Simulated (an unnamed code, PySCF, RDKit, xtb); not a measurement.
**C4H8BFN2: which of the isomers drawn lies lowest?**

Which of a sample of isomers of C4H8BFN2 is the most stable in the gas at 298.15 K, and what are its properties? The sample is small against all isomers, and the most stable one of this formula need not be in it.

Plan: many cheap relaxations first (GFN2-xTB), then density-functional screening, relaxation at B3LYP/def2-SVP, vibrations (at GFN2-xTB) and a final energy. The numbers are computed, not measured.

### 1 Possible bonding patterns

Isomers were taken from a list of plausible structures; this is a sample, not all of them. That gives 4 candidates.

```
label                        SMILES     spin
 c598       C=C[B@-](F)(C#N)[NH2+]C  singlet
 c758  C=C(F)[C@H]([BH2-][NH3+])C#N  singlet
 c773             C[C@H](CF)B(N)C#N  singlet
 c988      C=C(CF)[B@H-]([NH3+])C#N  singlet
```

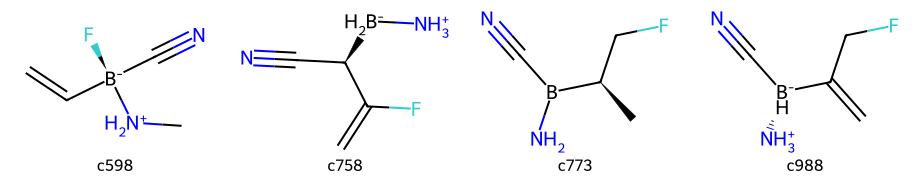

Structural formulas of the candidates.

Candidates are built by distance geometry, with a force field where one applies, in up to four conformers (letters a to d).

### 2 First filter: tight binding

All 15 starts are relaxed the same way. One of them, c758d (taken from a list of plausible isomers, embedded by distance geometry and UFF), in full:

File start.xyz:

```xyz
16
c758d
C     -1.165079     2.440928    -1.642030
C     -1.621193     1.285789    -1.105001
C     -1.065839     0.790596     0.244366
C     -1.921014    -0.292998     0.765701
B      0.456042     0.140743     0.096591
F     -2.530051     0.599626    -1.725993
N      0.563576    -0.938254    -1.003362
N     -2.659177    -1.048115     1.264010
H     -1.541807     2.831645    -2.568434
H     -0.448667     3.037185    -1.083251
H     -1.025213     1.646836     0.992129
H      1.189167     1.050279    -0.244752
H      0.845011    -0.248496     1.161154
H     -0.137905    -1.724812    -0.757861
H      0.309663    -0.520746    -1.946935
H      1.501218    -1.292021    -0.959196
```

Run with:

```console
$ xtb start.xyz --gfn 2 --opt
```

Log (excerpt; [...] marks lines left out):

```text
* xtb version 6.7.1
[...]
          :  # basis functions                  40          :
[...]
          :  # electrons                        44          :
[...]
          :  Hamiltonian                  GFN2-xTB          :
[...]
          :  net charge                          0          :
          :  unpaired electrons                  0          :
[...]
   *** convergence criteria satisfied after 13 iterations ***
[...]
   *** GEOMETRY OPTIMIZATION CONVERGED AFTER 27 ITERATIONS ***
[...]
   *** convergence criteria satisfied after 3 iterations ***
[...]
         ::                     SUMMARY                     ::
         :::::::::::::::::::::::::::::::::::::::::::::::::::::
         :: total energy             -24.400260128648 Eh    ::
         :: gradient norm              0.000488390627 Eh/a0 ::
         :: HOMO-LUMO gap              4.753927147301 eV    ::
         ::.................................................::
         :: SCC energy               -24.742837262248 Eh    ::
         :: -> isotropic ES            0.064242501494 Eh    ::
         :: -> anisotropic ES          0.005901042103 Eh    ::
         :: -> anisotropic XC          0.018435348185 Eh    ::
         :: -> dispersion             -0.011335553932 Eh    ::
         :: repulsion energy           0.342577133600 Eh    ::
         :: add. restraining           0.000000000000 Eh    ::
         :: total charge              -0.000000000000 e     ::
         :::::::::::::::::::::::::::::::::::::::::::::::::::::
[...]
        22        2.0000           -0.3858136             -10.4985 (HOMO)
        23                         -0.2111100              -5.7446 (LUMO)
[...]
          | TOTAL ENERGY              -24.400260128648 Eh   |
          | GRADIENT NORM               0.000488390627 Eh/α |
          | HOMO-LUMO GAP               4.753927147301 eV   |
           -------------------------------------------------
[...]
```

### 3 What the search left

15 of the 15 relaxations converged; 1 ended on a minimum already found. 14 distinct structures remain:

```
label  start                  SMILES after     spin  energy (kcal/mol)
c773b  drawn             C[C@H](CF)B(N)C#N  singlet                0.0
c773d  drawn             C[C@H](CF)B(N)C#N  singlet                1.1
c773a  drawn             C[C@H](CF)B(N)C#N  singlet                1.6
c773c  drawn             C[C@H](CF)B(N)C#N  singlet                2.3
c598a  drawn       C=C[B@-](F)(C#N)[NH2+]C  singlet               13.2
c598c  drawn       C=C[B@-](F)(C#N)[NH2+]C  singlet               13.4
c598b  drawn       C=C[B@-](F)(C#N)[NH2+]C  singlet               13.6
c598d  drawn       C=C[B@-](F)(C#N)[NH2+]C  singlet               13.7
c758d  drawn  C=C(F)[C@H]([BH2-][NH3+])C#N  singlet               22.8
c758b  drawn  C=C(F)[C@H]([BH2-][NH3+])C#N  singlet               25.3
c758c  drawn  C=C(F)[C@H]([BH2-][NH3+])C#N  singlet               25.9
c758a  drawn  C=C(F)[C@H]([BH2-][NH3+])C#N  singlet               29.3
c988b  drawn      C=C(CF)[B@H-]([NH3+])C#N  singlet               33.2
c988a  drawn      C=C(CF)[B@H-]([NH3+])C#N  singlet               33.2
```

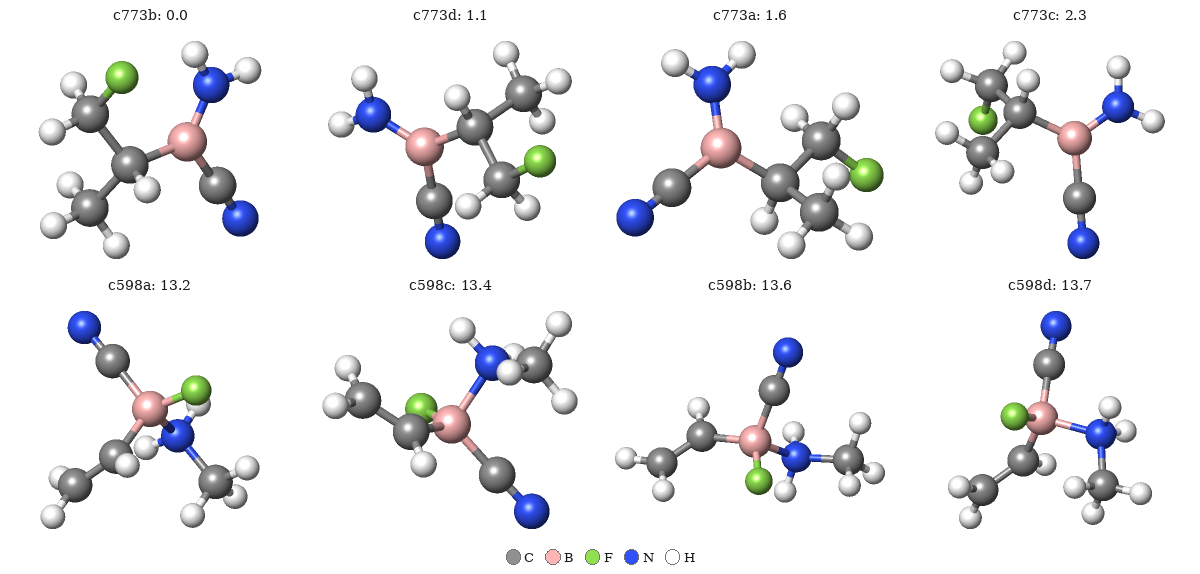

The 8 lowest minima that did not fall apart, with their GFN2-xTB energies in kcal/mol.

### 4 Single points on the low minima

A choice of the minima (the low ones first, few conformers of a pattern, up to a cap) and the lowest that fell apart get a single point at r2SCAN-D4/def2-SVP on the tight-binding geometry, and one at HF/STO-3G for comparison. The lowest singlets are also tried as triplets at the same geometry (label ending in t). Within 30 kcal/mol but not screened, among others: c773a, c773c, c598b, c598d, c758c, c758a. The first, c773b:

File input.yaml:

```yaml
crystal:
  periodic: [false, false, false]
  atoms:
    - {symbol: C, position_ang: [0.661515, -1.004588, -0.500456]}
    - {symbol: C, position_ang: [-0.811749, -0.976956, -0.925601]}
    - {symbol: C, position_ang: [-1.598918, -0.193623, 0.124898]}
    - {symbol: C, position_ang: [-0.476265, -3.484317, -1.868342]}
    - {symbol: B, position_ang: [-1.398843, -2.441244, -1.226516]}
    - {symbol: F, position_ang: [-2.905933, 0.010530, -0.270305]}
    - {symbol: N, position_ang: [-2.700602, -2.795532, -0.956549]}
    - {symbol: N, position_ang: [0.215496, -4.258210, -2.358785]}
    - {symbol: H, position_ang: [1.259620, -1.520505, -1.246753]}
    - {symbol: H, position_ang: [0.775539, -1.528445, 0.446719]}
    - {symbol: H, position_ang: [1.052740, 0.004663, -0.381696]}
    - {symbol: H, position_ang: [-0.875084, -0.405789, -1.861557]}
    - {symbol: H, position_ang: [-1.644655, -0.731990, 1.077757]}
    - {symbol: H, position_ang: [-1.171070, 0.801881, 0.286554]}
    - {symbol: H, position_ang: [-3.376818, -2.157860, -0.569034]}
    - {symbol: H, position_ang: [-3.089555, -3.700910, -1.163930]}
basis:
  gaussian:
    orbitals: def2-SVP
hamiltonian:
  xc: r2scan
  dispersion: d4
scf:
  lower_state_search: off
```

Run with:

```console
$ dft run input.yaml --threads 4 --pin off --max-ram 7830MiB --events-out events.jsonl --progress --plain --runs-dir runs
```

Log (excerpt; [...] marks lines left out):

```text
Warning: RAYON_NUM_THREADS=4 ignored (pool sized by the plan → 4); use --threads N
Functional definition: r2SCAN
  name "r2SCAN"
[...]
1742 factors; their error is unknown
[...]
mean field -10638.93230314 eV, -390.9735508131 hartree, gradient 4.6e-6 eV, S^2 0.000000; 0 other end points of the search recorded, 0 dependent functions left out
reference -10638.93231328 eV, -390.9735511856 hartree; 30, 30 occupied and 122, 122 virtual orbitals, 1742 factors
Total energy: -10639.02974136 eV, -390.9771316017 hartree
Checks for a lower state left out: stability, starts, cluster_reference, orbital_swaps, neighbouring_geometries, increment
```

Run time: 2.2 s. Hardware: 4 threads of Arm Neoverse V1, shared host; peak memory 0.2 GiB.

Relative energies in kcal/mol, each column from its lowest structure that stays in one piece:

```
 label                        SMILES     spin  GFN2-xTB  HF/STO-3G  r2SCAN-D4/def2-SVP
 c598c       C=C[B@-](F)(C#N)[NH2+]C  singlet      13.4       21.7                 0.0
 c598a       C=C[B@-](F)(C#N)[NH2+]C  singlet      13.2       21.7                 0.5
 c773b             C[C@H](CF)B(N)C#N  singlet       0.0        0.0                 3.3
 c773d             C[C@H](CF)B(N)C#N  singlet       1.1        0.8                 5.0
 c758d  C=C(F)[C@H]([BH2-][NH3+])C#N  singlet      22.8       60.8                43.1
 c758b  C=C(F)[C@H]([BH2-][NH3+])C#N  singlet      25.3       62.9                47.6
c598ct       C=C[B@-](F)(C#N)[NH2+]C  triplet         –          –                94.1
c773bt             C[C@H](CF)B(N)C#N  triplet         –          –               123.3
```

Measured from c598c, GFN2-xTB misplaces c758b by 36 kcal/mol against r2SCAN-D4/def2-SVP, so minima dropped on its energies alone could hide the lowest isomer.

### 5 Third filter: density-functional geometries

3 candidates are relaxed at B3LYP/def2-SVP (chosen among the lowest in one piece, one conformer a pattern). The first, c598c:

File input.yaml:

```yaml
crystal:
  periodic: [false, false, false]
  atoms:
    - {symbol: C, position_ang: [1.568677, -0.665072, 0.009540]}
    - {symbol: C, position_ang: [0.505201, 0.118852, -0.088039]}
    - {symbol: C, position_ang: [-1.841036, 0.851508, -1.106624]}
    - {symbol: C, position_ang: [-2.111947, -0.722169, 1.510602]}
    - {symbol: B, position_ang: [-0.853356, -0.323247, -0.814932]}
    - {symbol: F, position_ang: [-0.681928, -1.184377, -1.895301]}
    - {symbol: "N", position_ang: [-2.575595, 1.718576, -1.268031]}
    - {symbol: "N", position_ang: [-1.677339, -1.333347, 0.256833]}
    - {symbol: H, position_ang: [1.576855, -1.655907, -0.419651]}
    - {symbol: H, position_ang: [2.484407, -0.357766, 0.491908]}
    - {symbol: H, position_ang: [0.561785, 1.113672, 0.340973]}
    - {symbol: H, position_ang: [-2.469436, -1.699736, -0.269996]}
    - {symbol: H, position_ang: [-1.031483, -2.103329, 0.425473]}
    - {symbol: H, position_ang: [-2.770547, 0.115756, 1.287909]}
    - {symbol: H, position_ang: [-1.239697, -0.342193, 2.039168]}
    - {symbol: H, position_ang: [-2.637398, -1.435024, 2.147248]}
basis:
  gaussian: {orbitals: def2-SVP}
hamiltonian: {xc: {name: B3LYP}}
scf: {lower_state_search: "off"}
relax: {f_tol: 0.006}
```

Run with:

```console
$ dft run input.yaml --threads 4 --pin off --max-ram 7830MiB --events-out events.jsonl --progress --plain --runs-dir runs
```

Log:

```text
Warning: RAYON_NUM_THREADS=4 ignored (pool sized by the plan → 4); use --threads N
The last accepted step is kept in runs//last_step.txt (removed where the run ends without a failure and the disk answers)
Functional definition: B3LYP
  name "B3LYP"
  parameter a0 = 0.2
  parameter ax = 0.72
  parameter ac = 0.81
  exchange = (1 - a0 - ax)*slater_x + ax*b88_x + a0*exact_x
  correlation = (1 - ac)*vwn_rpa_c + ac*lyp_c
these checks for a lower state are left out or cut short: stability, starts, cluster_reference, orbital_swaps, neighbouring_geometries, increment
1726 factors; integrals over basis functions are off by at most 3.7e-4 eV
mean field evaluation 1: about -10634.4473 eV, gradient 6.8e1 eV
mean field evaluation 2: about -10630.2673 eV, gradient 8.2e1 eV
mean field evaluation 4: about -10645.1439 eV, gradient 5.7e0 eV
mean field evaluation 8: about -10645.2831 eV, gradient 6.3e-1 eV
mean field evaluation 16: about -10645.2841 eV, gradient 6.8e-5 eV
mean field -10645.28408042 eV, -391.2069743226 hartree, gradient 7.2e-6 eV, S^2 0.000000; 0 other end points of the search recorded, 0 dependent functions left out
the calculation of the forces begins
reference -10645.28435254 eV, -391.2069843231 hartree; 30, 30 occupied and 122, 122 virtual orbitals, 1726 factors
relax step   1: F+E_penalty+E_count = -10645.28408042 eV  Δ(F+E_penalty+E_count) = +0.000e0 eV  max|allowed force component| = 1.284e0 eV/Å  Δτ_max = 0.0000 Å  (17 SCF iters, accepted)
these checks for a lower state are left out or cut short: stability, starts, cluster_reference, orbital_swaps, neighbouring_geometries, increment
1726 factors; integrals over basis functions are off by at most 3.9e-4 eV
mean field -10645.35191317 eV, -391.2094671304 hartree, gradient 2.4e-6 eV, S^2 0.000000; 0 other end points of the search recorded, 0 dependent functions left out
the calculation of the forces begins
reference -10645.35218798 eV, -391.2094772295 hartree; 30, 30 occupied and 122, 122 virtual orbitals, 1726 factors
relax step   2: F+E_penalty+E_count = -10645.35191317 eV  Δ(F+E_penalty+E_count) = -6.783e-2 eV  max|allowed force component| = 4.296e-1 eV/Å  Δτ_max = 0.1146 Å  (22 SCF iters, accepted)
these checks for a lower state are left out or cut short: stability, starts, cluster_reference, orbital_swaps, neighbouring_geometries, increment
1726 factors; integrals over basis functions are off by at most 4.0e-4 eV
mean field evaluation 32: about -10645.3604 eV, gradient 5.4e-4 eV
mean field -10645.36038788 eV, -391.2097785702 hartree, gradient 2.7e-6 eV, S^2 0.000000; 0 other end points of the search recorded, 0 dependent functions left out
the calculation of the forces begins
reference -10645.36066299 eV, -391.2097886804 hartree; 30, 30 occupied and 122, 122 virtual orbitals, 1726 factors
relax step   3: F+E_penalty+E_count = -10645.36038788 eV  Δ(F+E_penalty+E_count) = -8.475e-3 eV  max|allowed force component| = 2.455e-1 eV/Å  Δτ_max = 0.0930 Å  (22 SCF iters, accepted)
[... from here on, the SCF cycles and remarks between the steps are left out ...]
relax step   4: F+E_penalty+E_count = -10645.36739508 eV  Δ(F+E_penalty+E_count) = -7.007e-3 eV  max|allowed force component| = 2.203e-1 eV/Å  Δτ_max = 0.1167 Å  (22 SCF iters, accepted)
relax step   5: F+E_penalty+E_count = -10645.37558173 eV  Δ(F+E_penalty+E_count) = -8.187e-3 eV  max|allowed force component| = 2.773e-1 eV/Å  Δτ_max = 0.1415 Å  (21 SCF iters, accepted)
relax step   6: F+E_penalty+E_count = -10645.38274377 eV  Δ(F+E_penalty+E_count) = -7.162e-3 eV  max|allowed force component| = 1.851e-1 eV/Å  Δτ_max = 0.1184 Å  (21 SCF iters, accepted)
relax step   7: F+E_penalty+E_count = -10645.38552799 eV  Δ(F+E_penalty+E_count) = -2.784e-3 eV  max|allowed force component| = 1.663e-1 eV/Å  Δτ_max = 0.1367 Å  (22 SCF iters, accepted)
relax step   8: F+E_penalty+E_count = -10645.38741981 eV  Δ(F+E_penalty+E_count) = -1.892e-3 eV  max|allowed force component| = 9.389e-2 eV/Å  Δτ_max = 0.0263 Å  (23 SCF iters, accepted)
relax step   9: F+E_penalty+E_count = -10645.38829386 eV  Δ(F+E_penalty+E_count) = -8.741e-4 eV  max|allowed force component| = 5.185e-2 eV/Å  Δτ_max = 0.0500 Å  (22 SCF iters, accepted)
relax step  10: F+E_penalty+E_count = -10645.38829729 eV  Δ(F+E_penalty+E_count) = -3.425e-6 eV  max|allowed force component| = 7.471e-2 eV/Å  Δτ_max = 0.0400 Å  (22 SCF iters, accepted)
relax step  11: F+E_penalty+E_count = -10645.38855842 eV  Δ(F+E_penalty+E_count) = -2.611e-4 eV  max|allowed force component| = 3.082e-2 eV/Å  Δτ_max = 0.0067 Å  (14 SCF iters, accepted)
relax step  12: F+E_penalty+E_count = -10645.38861834 eV  Δ(F+E_penalty+E_count) = -5.993e-5 eV  max|allowed force component| = 1.351e-2 eV/Å  Δτ_max = 0.0039 Å  (14 SCF iters, accepted)
relax step  13: F+E_penalty+E_count = -10645.38864754 eV  Δ(F+E_penalty+E_count) = -2.919e-5 eV  max|allowed force component| = 1.334e-2 eV/Å  Δτ_max = 0.0047 Å  (14 SCF iters, accepted)
these checks for a lower state are left out or cut short: stability, starts, cluster_reference, orbital_swaps, neighbouring_geometries, increment
1726 factors; integrals over basis functions are off by at most 3.8e-4 eV
mean field -10645.38867633 eV, -391.2108181514 hartree, gradient 1.5e-6 eV, S^2 0.000000; 0 other end points of the search recorded, 0 dependent functions left out
the calculation of the forces begins
reference -10645.38895212 eV, -391.2108282867 hartree; 30, 30 occupied and 122, 122 virtual orbitals, 1726 factors
relax step  14: F+E_penalty+E_count = -10645.38867633 eV  Δ(F+E_penalty+E_count) = -2.879e-5 eV  max|allowed force component| = 4.577e-3 eV/Å  Δτ_max = 0.0074 Å  (15 SCF iters, accepted)
Total energy: -10645.38895212 eV, -391.2108282867 hartree
Atom 0 at     1.732241    -0.550620    -0.220955 Å, force    -0.000799    -0.000658    -0.000451 eV/Å
Atom 1 at     0.536331    -0.001710     0.034138 Å, force     0.001803     0.000280    -0.000443 eV/Å
Atom 2 at    -1.749283     0.787423    -1.151739 Å, force     0.000494    -0.000265     0.000072 eV/Å
Atom 3 at    -2.252117    -0.658615     1.550971 Å, force     0.000020     0.000230     0.000153 eV/Å
Atom 4 at    -0.798469    -0.436547    -0.730091 Å, force    -0.003528    -0.004577     0.000985 eV/Å
Atom 5 at    -0.602836    -1.350670    -1.765528 Å, force    -0.000964     0.001736     0.001733 eV/Å
Atom 6 at    -2.469921     1.668086    -1.384094 Å, force    -0.000455     0.000549    -0.000210 eV/Å
Atom 7 at    -1.752537    -1.323424     0.326769 Å, force     0.002880     0.004092    -0.001007 eV/Å
Atom 8 at     1.844930    -1.327265    -0.986073 Å, force    -0.000057     0.000147     0.000331 eV/Å
Atom 9 at     2.647140    -0.241048     0.296961 Å, force     0.000157     0.000445     0.000045 eV/Å
Atom 10 at     0.496947     0.797322     0.788693 Å, force    -0.000024    -0.000303     0.000362 eV/Å
Atom 11 at    -2.534383    -1.676812    -0.234794 Å, force     0.000663     0.000921    -0.000803 eV/Å
Atom 12 at    -1.182287    -2.140605     0.566393 Å, force     0.001516    -0.003205    -0.000740 eV/Å
Atom 13 at    -2.828315     0.229112     1.259626 Å, force    -0.000815     0.000471    -0.000843 eV/Å
Atom 14 at    -1.394342    -0.341287     2.157111 Å, force    -0.000486     0.000810     0.000391 eV/Å
Atom 15 at    -2.885934    -1.337143     2.139693 Å, force    -0.000405    -0.000672     0.000425 eV/Å
Dipole moment:    -0.203522    -0.944583     1.092214 e Å
Checks for a lower state left out: stability, starts, cluster_reference, orbital_swaps, neighbouring_geometries, increment
```

Wall time 37 s (4 threads of Arm Neoverse V1, shared host); peak memory 0.41 GiB.

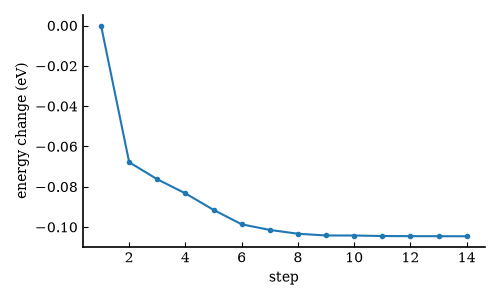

Energy along the run, all evaluated steps.

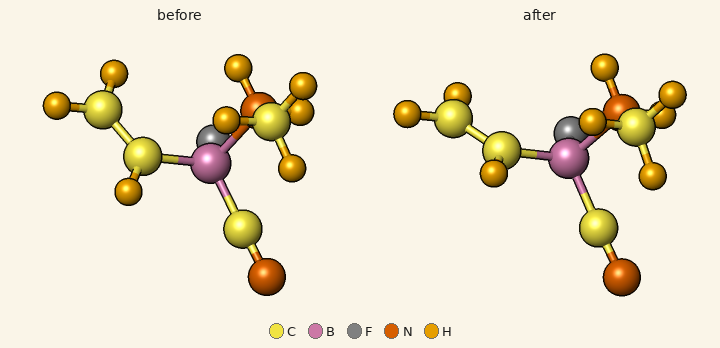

Before and after, at one scale.

After the run. Bond lengths: C1–C2 1.340 Å, C2–B5 1.598 Å, C3–B5 1.606 Å, B5–F6 1.395 Å, C3–N7 1.161 Å, C4–N8 1.480 Å, B5–N8 1.677 Å, C1–H9 1.096 Å, C1–H10 1.096 Å, C2–H11 1.100 Å, N8–H12 1.025 Å, N8–H13 1.025 Å, C4–H14 1.098 Å, C4–H15 1.097 Å, C4–H16 1.099 Å. Some angles: C1–C2–B5 122.9°, C2–B5–C3 114.4°, C2–B5–F6 114.6°, C2–B5–N8 108.5°, C3–B5–F6 112.8°, C3–B5–N8 103.4°, F6–B5–N8 101.6°, B5–C3–N7 176.1°, C4–N8–B5 118.4°, C1–C2–H11 117.4°.

### 6 After refinement

```
label     spin  r2SCAN-D4/def2-SVP (kcal/mol)  B3LYP/def2-SVP, relaxed (kcal/mol)  time
c598c  singlet                            0.0                                 0.0  37 s
c773b  singlet                            3.3                                 5.1  29 s
c758d  singlet                           43.1                                46.2  23 s
```

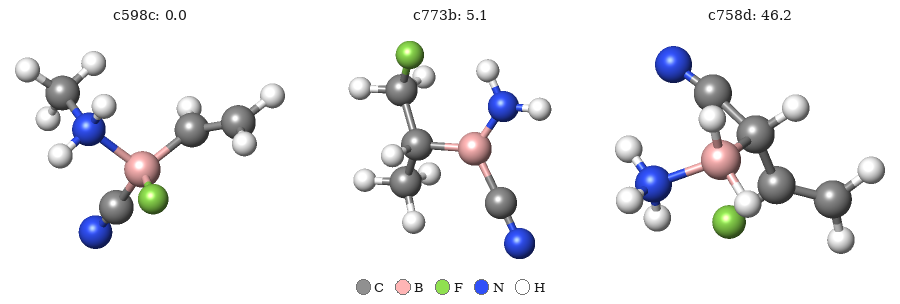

The relaxed structures, with energies at B3LYP/def2-SVP in kcal/mol.

### 7 Are they minima? Harmonic frequencies

The lowest few in one piece go on as finalists. In this search the thermal terms come from GFN2-xTB at its own nearest minimum. The first, c598c:

File start.xyz:

```xyz
16
c598c
C      1.732241    -0.550620    -0.220955
C      0.536331    -0.001710     0.034138
C     -1.749283     0.787423    -1.151739
C     -2.252117    -0.658615     1.550971
B     -0.798469    -0.436547    -0.730091
F     -0.602836    -1.350670    -1.765528
N     -2.469921     1.668086    -1.384094
N     -1.752537    -1.323424     0.326769
H      1.844930    -1.327265    -0.986073
H      2.647140    -0.241048     0.296961
H      0.496947     0.797322     0.788693
H     -2.534383    -1.676812    -0.234794
H     -1.182287    -2.140605     0.566393
H     -2.828315     0.229112     1.259626
H     -1.394342    -0.341287     2.157111
H     -2.885934    -1.337143     2.139693
```

Run with:

```console
$ xtb start.xyz --gfn 2 --ohess tight
```

Log (excerpt; [...] marks lines left out):

```text
[...]
         ::                     SUMMARY                     ::
         :::::::::::::::::::::::::::::::::::::::::::::::::::::
         :: total energy             -24.415290965446 Eh    ::
         :: gradient norm              0.000322376218 Eh/a0 ::
         :: HOMO-LUMO gap              4.451833648355 eV    ::
         ::.................................................::
         :: SCC energy               -24.750615137695 Eh    ::
         :: -> isotropic ES            0.070760072195 Eh    ::
         :: -> anisotropic ES          0.007076260671 Eh    ::
         :: -> anisotropic XC          0.024548698320 Eh    ::
         :: -> dispersion             -0.010342069578 Eh    ::
         :: repulsion energy           0.335324172249 Eh    ::
         :: add. restraining           0.000000000000 Eh    ::
         :: total charge               0.000000000000 e     ::
         :::::::::::::::::::::::::::::::::::::::::::::::::::::
[...]
          | TOTAL ENERGY              -24.415290965448 Eh   |
          | TOTAL ENTHALPY            -24.281832267568 Eh   |
          | TOTAL FREE ENERGY         -24.327952716888 Eh   |
          | GRADIENT NORM               0.000322282434 Eh/α |
[...]
```

### 8 Thermal terms of the finalists

As xtb prints them, at 298.15 K, with its own treatment of low modes:

```
label                        SMILES     spin  lowest mode (cm⁻¹)  zero-point (kcal/mol)  G − E (kcal/mol)
c598c       C=C[B@-](F)(C#N)[NH2+]C  singlet                  33                   76.8              54.8
c773b             C[C@H](CF)B(N)C#N  singlet                  25                   77.9              56.4
c758d  C=C(F)[C@H]([BH2-][NH3+])C#N  singlet                  61                   75.6              54.3
```

[end of part 1 of 3]
